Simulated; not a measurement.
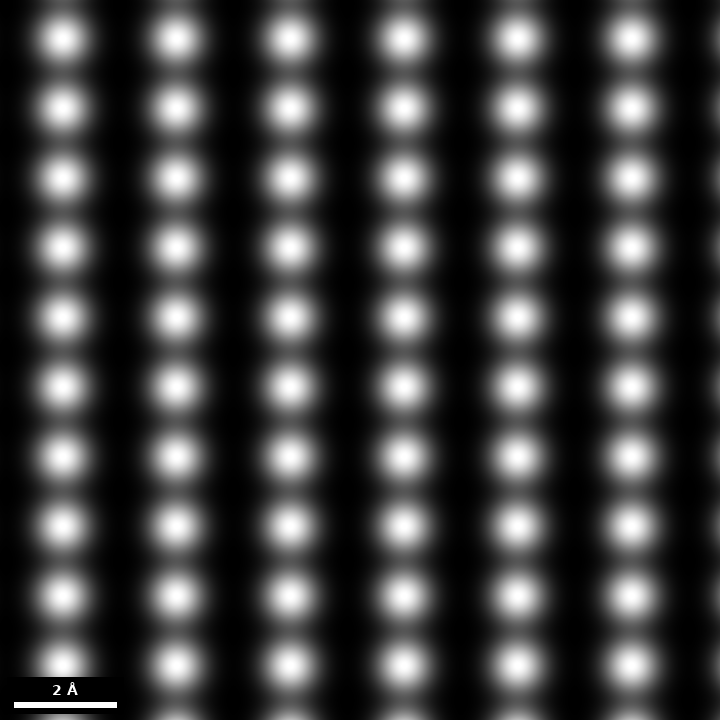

Z-contrast image of Ir (Fm-3m, No. 225) along [211]. The image is simulated as a sum over atoms of Z^1.8, blurred by a 0.84 Å probe (no channelling). The probe carries 15 % of its weight in a tail 2.5 times as wide. Structure used: the input geometry of an electronic-structure calculation (not necessarily at equilibrium).

Question: What can be read from this image?

Answer: The columns repeat on a rectangular net of 1.35 × 2.21 Å (plane group p2mm). All columns are alike (Ir). The shortest distance between visible columns is 1.35 Å in projection. Along the beam the structure repeats every 4.69 Å (by the cell; the image doesn't show it).

Cost: the run behind this took 2.6 s of wall time on 4 threads (processor not recorded). The program was a development build.
